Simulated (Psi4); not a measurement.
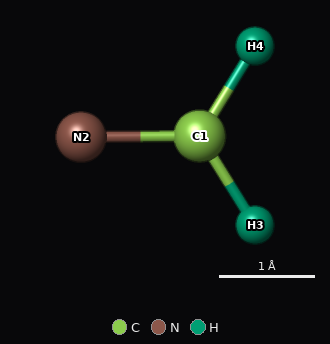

The structure (ball-and-stick view, seen on its broad side; atoms are numbered from 1 in the order of the input). Bond lengths as drawn: C–H 1.11 Å and C–N 1.26 Å.

# Run report: CH₂N, frequency calculation

- system: CH₂N, multiplicity 2, SMILES C=[N]
- method: BP86/6-31+G*, UKS (Psi4 1.11)

The geometry was optimised with BP86/6-31+G*.

Output
```
gradient() will perform analytic gradient computation.

   => Loading Basis Set <=

    Name: 6-31+G*
    Role: ORBITAL
    Keyword: BASIS

         ---------------------------------------------------------
                                   SCF
                              UKS Reference
                        1 Threads,   1525 MiB Core
         ---------------------------------------------------------

  ==> Geometry <==

    Molecular point group: c1
    Full point group: C1

    Geometry (in Angstrom), charge = 0, multiplicity = 2:

       Center              X                  Y                   Z               Mass
    ------------   -----------------  -----------------  -----------------  -----------------
         C           -0.350918416153    -0.283876483302    -0.373676514076    12.000000000000
         N            0.401845583847     0.325070516698     0.427133485924    14.003074004430
         H           -1.220476416153     0.214005516698    -0.855705514076     1.007825032230
         H           -0.184581416153    -1.350580483302    -0.629734514076     1.007825032230

  Running in c1 symmetry.

  Rotational constants: A =      9.36530  B =      1.27964  C =      1.12581 [cm^-1]
  Rotational constants: A = 280764.49555  B =  38362.56839  C =  33751.06221 [MHz]
  Nuclear repulsion =   27.266892918369479

  Charge       = 0
  Multiplicity = 2
  Electrons    = 15
  Nalpha       = 8
  Nbeta        = 7

  ==> Algorithm <==

  SCF Algorithm Type is DF.
  DIIS enabled.
  MOM disabled.
  Fractional occupation disabled.
  Guess Type is SAD.
  Energy threshold   = 1.00e-08
  Density threshold  = 1.00e-08
  Integral threshold = 1.00e-12

  ==> Primary Basis <==

  Basis Set: 6-31+G*
    Blend: 6-31+G*
    Number of shells: 20
    Number of basis functions: 42
    Number of Cartesian functions: 42
    Spherical Harmonics?: false
    Max angular momentum: 2

  ==> DFT Potential <==

   => LibXC <=

    Version 7.1.2

   => Composite Functional: BP86 <=

    BP86 GGA Exchange-Correlation Functional

    Deriv               =              1
    GGA                 =           TRUE
    Meta                =          FALSE

    Exchange Hybrid     =          FALSE
    MP2 Hybrid          =          FALSE

   => Exchange Functionals <=

    1.0000     XC_GGA_X_B88

   => Correlation Functionals <=

    1.0000     XC_GGA_C_P86

   => LibXC Density Thresholds  <==

    XC_GGA_C_P86:  1.00E-15
    XC_GGA_X_B88:  1.00E-15

   => Molecular Quadrature <=

    Radial Scheme          =       TREUTLER
    Pruning Scheme         =           NONE
    Nuclear Scheme         =       TREUTLER

    Blocking Scheme        =         OCTREE
    BS radius alpha        =              1
    Pruning alpha          =              1
    Radial Points          =             75
    Spherical Points       =            302
    Total Points           =          88452
    Total Blocks           =            706
    Max Points             =            256
    Max Functions          =             42
    Weights Tolerance      =       1.00E-15

   => Loading Basis Set <=

    Name: (6-31+G* AUX)
    Role: JKFIT
    Keyword: DF_BASIS_SCF

  ==> Integral Setup <==

  DFHelper Memory: AOs need 0.004 GiB; user supplied 1.014 GiB.
  SCF_SUBTYPE=INCORE selected. In-core MEM_DF algorithm will be used.
  Using in-core AOs.

  ==> MemDFJK: Density-Fitted J/K Matrices <==

    J tasked:                   Yes
    K tasked:                    No
    wK tasked:                   No
    Memory [MiB]:              1037
    Algorithm:                 Core
    Schwarz Cutoff:           1E-12
    Mask sparsity (%):       0.0000
    Fitting Condition:        1E-10

   => Auxiliary Basis Set <=

  Basis Set: (6-31+G* AUX)
    Blend: HEAVY-AUG-CC-PVDZ-JKFIT
    Number of shells: 74
    Number of basis functions: 252
    Number of Cartesian functions: 252
    Spherical Harmonics?: false
    Max angular momentum: 3

  Cached 100.0% of DFT collocation blocks in 0.104 [GiB].

  Minimum eigenvalue in the overlap matrix is 3.9870715985E-03.
  Reciprocal condition number of the overlap matrix is 5.7865311310E-04.
    Using symmetric orthogonalization.

  ==> Pre-Iterations <==

  SCF Guess: Superposition of Atomic Densities via on-the-fly atomic UHF (no occupation information).

   -------------------------
    Irrep   Nso     Nmo
   -------------------------
     A         42      42
   -------------------------
    Total      42      42
   -------------------------

  ==> Iterations <==

                           Total Energy        Delta E     RMS |[F,P]|

   @DF-UKS iter SAD:   -93.47141830267891   -9.34714e+01   0.00000e+00
   @DF-UKS iter   1:   -93.79095125147575   -3.19533e-01   1.39497e-02 ADIIS/DIIS
   @DF-UKS iter   2:   -93.51523587304671    2.75715e-01   2.13962e-02 ADIIS/DIIS
   @DF-UKS iter   3:   -93.94339915274078   -4.28163e-01   6.85784e-03 ADIIS/DIIS
   @DF-UKS iter   4:   -93.97835874807171   -3.49596e-02   2.76998e-03 ADIIS/DIIS
   @DF-UKS iter   5:   -93.98488877806166   -6.53003e-03   1.18516e-04 ADIIS/DIIS
   @DF-UKS iter   6:   -93.98491471257782   -2.59345e-05   3.66738e-05 DIIS
   @DF-UKS iter   7:   -93.98491872422908   -4.01165e-06   1.37750e-05 DIIS
   @DF-UKS iter   8:   -93.98491960534547   -8.81116e-07   2.96724e-06 DIIS
   @DF-UKS iter   9:   -93.98491963046814   -2.51227e-08   7.36121e-07 DIIS
   @DF-UKS iter  10:   -93.98491963122764   -7.59499e-10   1.52708e-07 DIIS
   @DF-UKS iter  11:   -93.98491963125205   -2.44142e-11   4.82073e-08 DIIS
   @DF-UKS iter  12:   -93.98491963125463   -2.57216e-12   2.64438e-09 DIIS
  Energy and wave function converged.

  ==> Post-Iterations <==

   Electrons on quadrature grid:
      Nalpha   =    7.9999997382 ; deviation = -2.618e-07
      Nbeta    =    7.0000002827 ; deviation = 2.827e-07
      Ntotal   =   15.0000000209 ; deviation = 2.092e-08

   @Spin Contamination Metric:   6.978767069E-03
   @S^2 Expected:                7.500000000E-01
   @S^2 Observed:                7.569787671E-01
   @S   Expected:                5.000000000E-01
   @S   Observed:                5.000000000E-01

    Orbital Energies [Eh]
    ---------------------

    Alpha Occupied:

       1A    -14.071248     2A     -9.977412     3A     -0.842931
       4A     -0.558478     5A     -0.449991     6A     -0.340509
       7A     -0.321847     8A     -0.230780

    Alpha Virtual:

       9A     -0.069559    10A      0.003698    11A      0.037449
      12A      0.038279    13A      0.063794    14A      0.121386
      15A      0.148946    16A      0.153869    17A      0.166706
      18A      0.209506    19A      0.221203    20A      0.318797
      21A      0.598294    22A      0.617056    23A      0.677245
      24A      0.814285    25A      0.817361    26A      0.869531
      27A      0.873750    28A      0.895158    29A      0.980426
      30A      1.243431    31A      1.396137    32A      1.423372
      33A      1.553210    34A      1.722520    35A      1.770829
      36A      2.028878    37A      2.181815    38A      2.378980
      39A      2.480523    40A      2.686629    41A      3.778152
      42A      4.064273

    Beta Occupied:

       1A    -14.054420     2A     -9.979408     3A     -0.815840
       4A     -0.544461     5A     -0.431141     6A     -0.319721
       7A     -0.312283

    Beta Virtual:

       8A     -0.148698     9A     -0.061806    10A      0.007141
      11A      0.040938    12A      0.042015    13A      0.062842
      14A      0.127299    15A      0.152653    16A      0.170948
      17A      0.172182    18A      0.223805    19A      0.229489
      20A      0.325538    21A      0.592493    22A      0.625589
      23A      0.682648    24A      0.828679    25A      0.849306
      26A      0.885979    27A      0.886678    28A      0.942679
      29A      0.982379    30A      1.269016    31A      1.397848
      32A      1.441125    33A      1.603907    34A      1.757455
      35A      1.810562    36A      2.045166    37A      2.190586
      38A      2.382579    39A      2.508192    40A      2.702832
      41A      3.819379    42A      4.062335

    Final Occupation by Irrep:
              A
    DOCC [     7 ]
    SOCC [     1 ]
    NA   [     8 ]
    NB   [     7 ]

  @DF-UKS Final Energy:   -93.98491963125463

   => Energetics <=

    Nuclear Repulsion Energy =             27.2668929183694786
    One-Electron Energy =                -179.9658867472510906
    Two-Electron Energy =                  71.6416874246554585
    DFT Exchange-Correlation Energy =     -12.9276132270284680
    Empirical Dispersion Energy =           0.0000000000000000
    VV10 Nonlocal Energy =                  0.0000000000000000
    Total Energy =                        -93.9849196312546269

  UHF NO Occupations:
  HONO-2 :    6  A 1.9994808
  HONO-1 :    7  A 1.9977175
  HONO-0 :    8  A 1.0000000
  LUNO+0 :    9  A 0.0022825
  LUNO+1 :   10  A 0.0005192
  LUNO+2 :   11  A 0.0004793
  LUNO+3 :   12  A 0.0001332

Computation Completed

Properties will be evaluated at   0.000000,   0.000000,   0.000000 [a0]

Properties computed using the SCF density matrix

 Multipole Moments:

 ------------------------------------------------------------------------------------
     Multipole            Electronic (a.u.)      Nuclear  (a.u.)        Total (a.u.)
 ------------------------------------------------------------------------------------

 L = 1.  Multiply by 2.5417464519 to convert [e a0] to [Debye]
 Dipole X            :          0.7173969           -1.3183660           -0.6009691
 Dipole Y            :          0.5802229           -1.0664485           -0.4862256
 Dipole Z            :          0.7578153           -1.3937953           -0.6359800
 Magnitude           :                                                    1.0010244

 ------------------------------------------------------------------------------------

	total time  =          3 seconds =       0.05 minutes

         ------------------------------------------------------------
                                   SCF GRAD
         ------------------------------------------------------------

  ==> Geometry <==

    Molecular point group: c1
    Full point group: C1

    Geometry (in Angstrom), charge = 0, multiplicity = 2:

       Center              X                  Y                   Z               Mass
    ------------   -----------------  -----------------  -----------------  -----------------
         C           -0.350918416153    -0.283876483302    -0.373676514076    12.000000000000
         N            0.401845583847     0.325070516698     0.427133485924    14.003074004430
         H           -1.220476416153     0.214005516698    -0.855705514076     1.007825032230
         H           -0.184581416153    -1.350580483302    -0.629734514076     1.007825032230

  Nuclear repulsion =   27.266892918369479

  ==> Basis Set <==

  Basis Set: 6-31+G*
    Blend: 6-31+G*
    Number of shells: 20
    Number of basis functions: 42
    Number of Cartesian functions: 42
    Spherical Harmonics?: false
    Max angular momentum: 2

  ==> DFJKGrad: Density-Fitted SCF Gradients <==

    Gradient:                    1
    J tasked:                  Yes
    K tasked:                   No
    wK tasked:                  No
    Integrals threads:           1
    Memory [MiB]:             1144
    Schwarz Cutoff:          1E-12
    Fitting Condition:       1E-10

   => Auxiliary Basis Set <=

  Basis Set: (6-31+G* AUX)
    Blend: HEAVY-AUG-CC-PVDZ-JKFIT
    Number of shells: 74
    Number of basis functions: 252
    Number of Cartesian functions: 252
    Spherical Harmonics?: false
    Max angular momentum: 3

  ==> DFT Potential <==

   => LibXC <=

    Version 7.1.2

   => Composite Functional: BP86 <=

    BP86 GGA Exchange-Correlation Functional

    Deriv               =              1
    GGA                 =           TRUE
    Meta                =          FALSE

    Exchange Hybrid     =          FALSE
    MP2 Hybrid          =          FALSE

   => Exchange Functionals <=

    1.0000     XC_GGA_X_B88

   => Correlation Functionals <=

    1.0000     XC_GGA_C_P86

   => LibXC Density Thresholds  <==

    XC_GGA_C_P86:  1.00E-15
    XC_GGA_X_B88:  1.00E-15

   => Molecular Quadrature <=

    Radial Scheme          =       TREUTLER
    Pruning Scheme         =           NONE
    Nuclear Scheme         =       TREUTLER

    Blocking Scheme        =         OCTREE
    BS radius alpha        =              1
    Pruning alpha          =              1
    Radial Points          =             75
    Spherical Points       =            302
    Total Points           =          88452
    Total Blocks           =            706
    Max Points             =            256
    Max Functions          =             42
    Weights Tolerance      =       1.00E-15

  -Total Gradient:
     Atom            X                  Y                   Z
    ------   -----------------  -----------------  -----------------
       1        0.000180540499    -0.001002081197    -0.000891728609
       2       -0.000108163824    -0.000387665732    -0.000010285405
       3       -0.000157044380     0.000167728352     0.000168806354
       4        0.000084606581     0.001221590597     0.000732856906

	total time  =          1 seconds =       0.02 minutes
```

Standard output
```
---------------------
  #    meV     cm^-1
---------------------
  0    1.9i     15.3i
  1    1.0i      8.1i
  2    0.2i      2.0i
  3    0.1i      1.1i
  4    0.4       3.0
  5    0.7       5.9
  6  111.9     902.3
  7  116.4     939.0
  8  167.0    1346.7
  9  207.9    1677.1
 10  359.7    2901.2
 11  365.3    2946.2
---------------------
Zero-point energy: 0.665 eV
```

This output came from the following input.

The input (ch2n_ase.py)
```python
import numpy as np
from ase.calculators.psi4 import Psi4
from ase.io import read
from ase.vibrations import Vibrations

atoms = read('ch2n.xyz')
calc = Psi4(atoms=atoms, method='bp86', basis='6-31+G*', memory='1600MB', num_threads=1, charge=0, multiplicity=2, label='calc', reference='uks')
atoms.calc = calc

vib = Vibrations(atoms, delta=0.01)
vib.run()
vib.summary()
```

File ch2n.xyz
```
4
CH2N
C     -0.018909    -0.015306    -0.020119
N      0.733855     0.593641     0.780691
H     -0.888467     0.482576    -0.502148
H      0.147428    -1.082010    -0.286177
```

Command:
```bash
python ch2n_ase.py
```

Results in brief

- outcome: converged
- total energy: −93.984926 hartree
- basis functions: 42
- ⟨S²⟩: 0.757
- dipole moment: 2.55 D
- hardware: 1 thread of Intel Xeon @ 2.50GHz (Skylake/Cascade Lake), 12 GiB of memory available, shared host
- wall time: 92 s
- peak memory: 0.62 GiB
